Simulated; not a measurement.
**Changing one interface of Cd/AlN/Cd**

What does a monolayer at the interface do to tunnelling in Cd/AlN/Cd? Both electrodes are Cd hcp(0001); the barrier is AlN zinc blende(111) (whole bilayers). In the first transport cell, after relaxation, the nearest pair of electrode and barrier is Cd–N at 2.76 Å, at a slant, at the lower face and Cd–Al at 3.12 Å, at a slant, at the upper one. Added layers are forced onto the same net, whatever their own spacing. All share a net of side 3.071 Å, which strains the lower electrode by +1.4 % and the barrier by -1.3 %, against typed lattice constants near PBE's. The first steps treat the bulk electrodes alone.

Calculated with an electronic-structure code; PBE DFT, plane waves, PAW files, in the first sound run; inputs show where later runs differ.

## 1. The starting structure

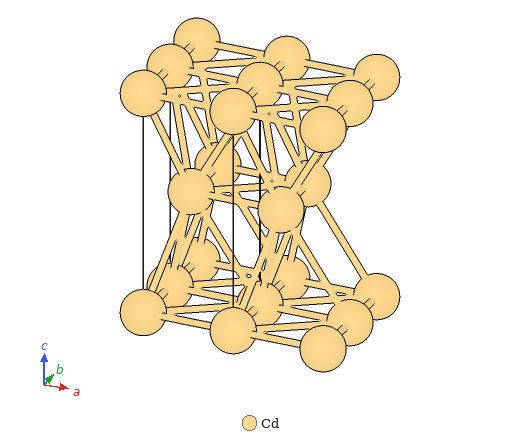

The starting structure, seen slightly off an axis (cadmium orange). 2×2×1 cells are drawn. Some periodic images of atoms are drawn too.

## 2. Layer spacing of the electrode

The electrode is held to the junction's net and relaxed along the normal; its spacing is used for the ideal lead layers.

input.yaml

```yaml
crystal:
  lattice:
    - [3.071, 0.0, 0.0]
    - [-1.5355, 2.659564015, 0.0]
    - [0.0, 0.0, 5.646009901]
  atoms:
    - { symbol: Cd, position: [0.0, 0.0, 0.0] }
    - { symbol: Cd, position: [0.3333333333, 0.6666666667, 0.5] }
kpoints:
  mp_grid: { grid: [12, 12, 6] }
scf:
  occupations: { method: fermi_dirac, width: 0.1 }
  max_iter: 150
hamiltonian:
  xc: pbe
relax:
  f_tol: 0.01
  max_steps: 40
  cell: { fix: [a, b, angles] }
```

Started as:

```console
$ dft run input.yaml --threads 4 --pin off --max-ram 10240MiB --backend cpu --events-out ev --progress --plain --runs-dir out
```

Numbers of over 12 decimals in the logs are rounded to 6 here.

Log:

```text
Engine: dft, x86_64-unknown-linux-gnu
Pseudopotentials: kind: paw
Pseudopotential: Cd, paw, valence charge 20, recommended cutoff 420 eV (normal), Cd.paw
Functional definition: PBE
  parameter kappa = 0.804
  parameter beta = 0.066725
  exchange = pbe_x(kappa = kappa, mu = beta*pi^2/3)
  correlation = pbe_c(beta = beta)
Crystal: 2 atoms, lattice volume = 46.114 Å³
Basis set: ecut = 420 eV, 883 PW (Γ), exchange–correlation on 48×48×80 points (8 copies of the dense FFT grid, shifted against one another)
Bands: 24, of which v1, the nominal top of the filled ones, is band 20 counted from 1 (19 counted from 0)
Symmetry: 24 space group operations
Space group: P63/mmc (ITA 194), of the structure as read, at distance tolerance 3.6e-5 Å
k-points: 76 of 864
Non-local potential: Cd, projectors of the file, l = 0: 3, l = 1: 2, l = 2: 2, l = 3: 1
PAW form: soft (Blöchl's): semilocal exchange-correlation on the pseudo side does not see the compensation charge
PAW one-centre angular grid: Cd, 590 points (default); XC on 64 Gauss nodes
Initial density: superposition of atomic densities (neutral atoms: chi_scale 0, normalization atom), corrected by the library's trained network
Initial wavefunctions: pseudopotential atomic-orbital guess
Functional: x = pbe(κ = 0.804, μ = 0.219515), c = pbe(β = 0.066725)
SCF iter   1: F=—  HF=-16508.902830 eV  |F-HF|=—  |Δ(HF+E_count)|=         —  Δρ=6.53e-4  dr2=1.46e-4  ethr=1.77e-3  ⟨swp⟩=5.5  Hψ=6971  notcnv=0
preconditioner: auto → Kerker (q_TF=auto, 2.664 Å⁻¹)  [metal: Δε(μ)=0.042 eV  Ē_g=12.866 eV  σ=0.100 eV  W_gap=0.11  n_scr=22 (ndim 8)  ℏωp=26.8 eV  f_vac=0.000  D(μ)=0.87/eV (n_scr^D=2)]
SCF iter   2: F=—  HF=-16508.903366 eV  |F-HF|=—  |Δ(HF+E_count)|=   5.36e-4  Δρ=4.18e-4  dr2=6.50e-5  ethr=3.65e-7  ⟨swp⟩=2.3  Hψ=3959  notcnv=0
SCF iter   3: F=—  HF=-16508.903423 eV  |F-HF|=—  |Δ(HF+E_count)|=   5.68e-5  Δρ=7.04e-5  dr2=2.53e-6  ethr=1.62e-7  ⟨swp⟩=2.1  Hψ=2719  notcnv=0
SCF iter   4: F=—  HF=-16508.903423 eV  |F-HF|=—  |Δ(HF+E_count)|=   4.49e-7  Δρ=4.18e-5  dr2=4.84e-7  ethr=6.32e-9  ⟨swp⟩=2.1  Hψ=2924  notcnv=0
iter 5 did not close the SCF: its close was put off for the readings that it lacked (scf_convergence_deferred on its scf_iter line)
SCF iter   5: F=-16508.903423 eV  HF=-16508.903423 eV  |F-HF|=3.06e-8  |Δ(HF+E_count)|=   6.22e-8  Δρ=1.44e-5  dr2=4.74e-8  ethr=1.21e-9  ⟨swp⟩=2.6  Hψ=3298  notcnv=0
SCF iter   6: F=-16508.903423 eV  HF=-16508.903423 eV  |F-HF|=5.02e-10  |Δ(HF+E_count)|=   4.58e-8  Δρ=2.56e-6  dr2=2.31e-9  ethr=1.19e-10  ⟨swp⟩=1.8  Hψ=5745  notcnv=0
SCF 1 converged in 6 iterations: F = -16508.903423 eV  dr2 = 2.31e-9
  greatest PAW one-centre occupation: 1.000 electrons in one spin orbital (limit 2), on the Cd atom at site 1 (counted from 0), in its partial waves of l = 0
relax step   1: F+E_penalty+E_count = -16508.90342268 eV  Δ(F+E_penalty+E_count) = +0.000e0 eV  max|allowed force component| = 1.110e-16 eV/Å  Δτ_max = 0.0000 Å  P = -0.392 GPa  Ω = 46.114 Å³  fix = [a, b, alpha, beta, gamma]  reactions: a -1.189, b -1.189 GPa  (6 SCF iters, dr2 threshold 1.00e-7 eV, accepted)
Crystal: 2 atoms, lattice volume = 46.679 Å³
Basis set: ecut = 420 eV, 895 PW (Γ), exchange–correlation on 48×48×80 points (8 copies of the dense FFT grid, shifted against one another)
Initial density: handed on by an earlier stage of this run
Initial wavefunctions: those handed on with the density
iter 1 solved again at ethr=3.33e-7 eV; its pass at ethr=3.10e-3 eV (dr2=1.33e-4 eV) is discarded
SCF iter   1: F=—  HF=-16508.906639 eV  |F-HF|=—  |Δ(HF+E_count)|=         —  Δρ=4.48e-4  dr2=1.23e-4  ethr=3.33e-7  ⟨swp⟩=2.4  Hψ=9835  notcnv=0
preconditioner: auto → Kerker (q_TF=auto, 2.659 Å⁻¹)  [metal: Δε(μ)=0.062 eV  Ē_g=12.821 eV  σ=0.100 eV  W_gap=0.15  n_scr=22 (ndim 8)  ℏωp=26.6 eV  f_vac=0.000  D(μ)=0.77/eV (n_scr^D=2)]
SCF iter   2: F=—  HF=-16508.906626 eV  |F-HF|=—  |Δ(HF+E_count)|=   1.35e-5  Δρ=2.43e-4  dr2=4.38e-5  ethr=3.09e-7  ⟨swp⟩=2.0  Hψ=2587  notcnv=0
SCF iter   3: F=—  HF=-16508.906619 eV  |F-HF|=—  |Δ(HF+E_count)|=   6.64e-6  Δρ=9.41e-5  dr2=6.75e-6  ethr=1.10e-7  ⟨swp⟩=1.5  Hψ=2235  notcnv=0
SCF iter   4: F=—  HF=-16508.906618 eV  |F-HF|=—  |Δ(HF+E_count)|=   5.80e-7  Δρ=2.19e-5  dr2=2.29e-7  ethr=1.69e-8  ⟨swp⟩=2.0  Hψ=2706  notcnv=0
SCF iter   5: F=-16508.906618 eV  HF=-16508.906618 eV  |F-HF|=1.31e-10  |Δ(HF+E_count)|=   2.59e-8  Δρ=5.46e-6  dr2=9.50e-9  ethr=5.00e-10  ⟨swp⟩=3.9  Hψ=5798  notcnv=0
SCF 2 converged in 5 iterations: F = -16508.906618 eV  dr2 = 9.50e-9
relax step   2: F+E_penalty+E_count = -16508.90661846 eV  Δ(F+E_penalty+E_count) = -3.196e-3 eV  max|allowed force component| = 4.626e-17 eV/Å  Δτ_max = 0.0000 Å  P = -0.826 GPa  Ω = 46.679 Å³  energy of the carried Pulay correction = -2.106e-4 eV  fix = [a, b, alpha, beta, gamma]  reactions: a -1.592, b -1.592 GPa  (5 SCF iters, dr2 threshold 2.00e-7 eV, accepted)
Crystal: 2 atoms, lattice volume = 47.485 Å³
Basis set: ecut = 420 eV, 907 PW (Γ), exchange–correlation on 48×48×80 points (8 copies of the dense FFT grid, shifted against one another)
iter 1 solved again at ethr=4.77e-7 eV; its pass at ethr=3.10e-3 eV (dr2=1.91e-4 eV) is discarded
SCF iter   1: F=—  HF=-16508.907947 eV  |F-HF|=—  |Δ(HF+E_count)|=         —  Δρ=5.87e-4  dr2=2.17e-4  ethr=4.77e-7  ⟨swp⟩=2.1  Hψ=10075  notcnv=0
preconditioner: auto → Kerker (q_TF=auto, 2.651 Å⁻¹)  [metal: Δε(μ)=0.053 eV  Ē_g=12.746 eV  σ=0.100 eV  W_gap=0.13  n_scr=22 (ndim 8)  ℏωp=26.4 eV  f_vac=0.000  D(μ)=0.68/eV (n_scr^D=2)]
SCF iter   2: F=—  HF=-16508.907908 eV  |F-HF|=—  |Δ(HF+E_count)|=   3.85e-5  Δρ=3.13e-4  dr2=7.68e-5  ethr=4.77e-7  ⟨swp⟩=2.1  Hψ=2600  notcnv=0
SCF iter   3: F=—  HF=-16508.907894 eV  |F-HF|=—  |Δ(HF+E_count)|=   1.40e-5  Δρ=1.24e-4  dr2=1.23e-5  ethr=1.92e-7  ⟨swp⟩=1.5  Hψ=2284  notcnv=0
SCF iter   4: F=—  HF=-16508.907893 eV  |F-HF|=—  |Δ(HF+E_count)|=   1.16e-6  Δρ=2.97e-5  dr2=4.18e-7  ethr=3.08e-8  ⟨swp⟩=2.0  Hψ=2724  notcnv=0
SCF iter   5: F=-16508.907893 eV  HF=-16508.907893 eV  |F-HF|=7.28e-10  |Δ(HF+E_count)|=   4.18e-8  Δρ=7.28e-6  dr2=1.77e-8  ethr=5.00e-10  ⟨swp⟩=4.0  Hψ=5907  notcnv=0
SCF 3 converged in 5 iterations: F = -16508.907893 eV  dr2 = 1.77e-8
relax step   3: F+E_penalty+E_count = -16508.90789279 eV  Δ(F+E_penalty+E_count) = -1.274e-3 eV  max|allowed force component| = 5.551e-17 eV/Å  Δτ_max = 0.0000 Å  P = -1.378 GPa  Ω = 47.485 Å³  energy of the carried Pulay correction = -5.040e-4 eV  fix = [a, b, alpha, beta, gamma]  reactions: a -2.027, b -2.027 GPa  (5 SCF iters, dr2 threshold 2.00e-7 eV, accepted)
[...]
relax step   4: F+E_penalty+E_count = -16508.90794221 eV  Δ(F+E_penalty+E_count) = -4.941e-5 eV  max|allowed force component| = 7.401e-17 eV/Å  Δτ_max = 0.0000 Å  P = -1.326 GPa  Ω = 47.405 Å³  energy of the carried Pulay correction = -4.751e-4 eV  fix = [a, b, alpha, beta, gamma]  reactions: a -1.987, b -1.987 GPa  (4 SCF iters, dr2 threshold 1.54e-8 eV, accepted)
Initial wavefunctions: pseudopotential atomic-orbital guess (no wavefunctions were taken with the density)
iter 1 solved again at ethr=4.09e-9 eV; its pass at ethr=3.10e-3 eV (dr2=1.63e-6 eV) is discarded
SCF iter   1: F=—  HF=-16508.908380 eV  |F-HF|=—  |Δ(HF+E_count)|=         —  Δρ=8.15e-5  dr2=5.47e-7  ethr=4.09e-9  ⟨swp⟩=3.5  Hψ=11951  notcnv=0
preconditioner: auto → Kerker (q_TF=auto, 2.652 Å⁻¹)  [metal: Δε(μ)=0.041 eV  Ē_g=12.745 eV  σ=0.100 eV  W_gap=0.10  n_scr=22 (ndim 8)  ℏωp=26.4 eV  f_vac=0.000  D(μ)=0.68/eV (n_scr^D=2)]
SCF iter   2: F=—  HF=-16508.908380 eV  |F-HF|=—  |Δ(HF+E_count)|=   8.27e-7  Δρ=4.04e-5  dr2=1.47e-7  ethr=1.37e-9  ⟨swp⟩=3.0  Hψ=4075  notcnv=0
SCF iter   3: F=—  HF=-16508.908380 eV  |F-HF|=—  |Δ(HF+E_count)|=   1.13e-7  Δρ=9.25e-6  dr2=9.91e-9  ethr=3.68e-10  ⟨swp⟩=2.7  Hψ=3063  notcnv=0
SCF iter   4: F=—  HF=-16508.908380 eV  |F-HF|=—  |Δ(HF+E_count)|=   5.03e-9  Δρ=8.53e-7  dr2=1.61e-10  ethr=2.48e-11  ⟨swp⟩=2.0  Hψ=2717  notcnv=0
SCF iter   5: F=-16508.908380 eV  HF=-16508.908380 eV  |F-HF|=0.00e0  |Δ(HF+E_count)|=  1.24e-10  Δρ=1.28e-7  dr2=1.11e-11  ethr=1.00e-12  ⟨swp⟩=5.0  Hψ=7630  notcnv=0
SCF 5 converged in 5 iterations: F = -16508.908380 eV  dr2 = 1.11e-11
relax step   5: F+E_penalty+E_count = -16508.90837971 eV  Δ(F+E_penalty+E_count) = -4.375e-4 eV  max|allowed force component| = 9.252e-17 eV/Å  Δτ_max = 0.0000 Å  P = -1.331 GPa  Ω = 47.405 Å³  fix = [a, b, alpha, beta, gamma]  reactions: a -1.990, b -1.990 GPa  stress off target by 1.22e-2 GPa on what of the cell is left free  SCF on the basis re-selected at this cell (its energy is not comparable with the rows above)  (5 SCF iters)
basis re-selected at this cell: Δ(F+E_penalty+E_count) = -4.375e-4 eV, ΔP = -0.005 GPa vs the last step (what re-selecting the basis moved, of the pressure what is left beyond the Pulay correction that the steps carried, after the strain that the cell walked since its last selection, with what the two solves' SCF thresholds leave and, on support functions, any second-order correction that the steps lacked; it is no m [...]
SCF converged after 5 iterations
Free energy (F): -16508.908380 eV
Harris-Foulkes:  -16508.908380 eV  (|F-HF|=0.00e0)
Internal energy: -16508.886001 eV  (E = F + TS)
E sigma→0 (E₀):  -16508.897190 eV
Entropy (-TS):   -0.022379 eV (-11.189 meV/atom)
Fermi energy:    13.067997 eV
--- Per-component energies (eV) ---
  E_band       = -848.994520
  E_kinetic    = 1008.691283
  E_local      = -6184.049909  (includes V_loc(G=0)·N_el)
  E_nonlocal   = 64.259189
  E_hartree    = 2891.380851
  E_xc         = -353.608307
  E_vxc        = -443.439758  (∫ρ·V_xc dr)
  E_paw        = -8164.421046  (= ΣΔE_a)
  E_vpaw       = -1077.216975  (= ΣTr[D̂ρ^β])
  E_aug_tail   = 0.000025  (compensation charges beyond the density's cutoff)
  E_ewald      = -5771.138087
  E_smearing   = -0.022379  (= −TS)
  E_closure    = -0.000000  (closes the sum)
  Σ components = -16508.908380   (vs F -16508.908380, Δ=0.00e0)
--- Forces (eV/Å), atoms counted from 1 ---
  atom   1  Cd     0.00000000    -0.00000000     0.00000000
  atom   2  Cd     0.00000000     0.00000000     0.00000000
  max |Σ_I F_I| component: 1.85e-17 eV/Å
--- Stress (GPa, compression-positive) ---
       -1.990199       0.000000       0.000000
        0.000000      -1.990199       0.000000
        0.000000       0.000000      -0.012230
  P = ⅓ Tr σ = -1.3309 GPa (-13.309 kbar)
--- Relaxed structure (4 steps of the walk, 4 accepted, 1 SCFs on fresh bases) ---
  F+E_penalty+E_count = -16508.90837971 eV   max|allowed force component| = 9.252e-17 eV/Å   (the final SCF, on the basis selected at the relaxed cell)
  cell:  # Å, volume = 47.4048 Å³
    - [3.071000, 0, 0.0]
    - [-1.535500, 2.659564, 0.0]
    - [0.0, 0.0, 5.804065]
  atoms:
    - { symbol: Cd, position: [9.251858539620026e-18, -5.0885221963063393e-17, 0.0] }
    - { symbol: Cd, position: [0.333333, 0.666667, 0.500000] }
```

Run time: 9.4 s. Hardware: 4 threads of Intel Xeon at 2.50GHz (Skylake/Cascade Lake), shared host; peak memory 0.41 GiB; 30 s of CPU time.

Step by step:

```
step  energy less that of the first step (eV)  largest force component (eV/Å)  pressure (GPa)  volume (Å³)
   1                                   0.0000                          0.0000           -0.39        46.11
   2                                  -0.0032                          0.0000           -0.83        46.68
   3                                  -0.0045                          0.0000           -1.38        47.49
   4                                  -0.0045                          0.0000           -1.33        47.40
  5*                                  -0.0050                          0.0000           -1.33        47.40
```

Relaxation steps marked * repeat the geometry before them on a plane-wave basis chosen anew for their cell, so energy and pressure can jump there.

Forces are held to the 24 operations that the run works with; a distortion that breaks them can't arise in this run.

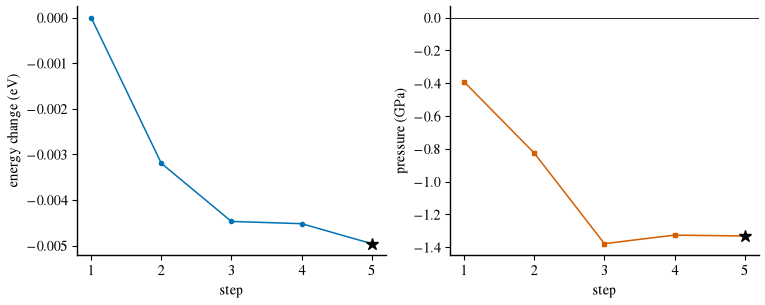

Energy and pressure along the relaxation. Stars mark steps on a basis chosen anew.

```
conventional cell, symmetrised  before  after  change
                         a (Å)   3.071  3.071  -0.0 %
                         b (Å)   3.071  3.071  -0.0 %
                         c (Å)   5.646  5.804  +2.8 %
              volume (Å³/atom)   23.06  23.70  +2.8 %
```

The relaxed structure:

```xyz
2
Lattice="3.0710 0.0000 0.0000 -1.5355 2.6596 0.0000 0.0000 0.0000 5.8041" Properties=species:S:1:pos:R:3 pbc="T T T"
Cd    0.0000    0.0000    0.0000
Cd    0.0000    1.7730    2.9020
```

Numbers from this step:

| Property | Result |
| --- | --- |
| free energy | -16508.9084 eV |
| Fermi energy | 13.07 eV |
| pressure | -1.331 GPa |

(Continued in part 2 of 6.)

[Logs are printed without paths, hosts, clocks, repeated set-up lines and the standing remarks that a program may print on its own settings, such as how far it seeks lower states.]

[Hosts, paths, dates, database ids (printed as entryN), source tags and the programs' standing remarks are cut or masked in the printed files.]
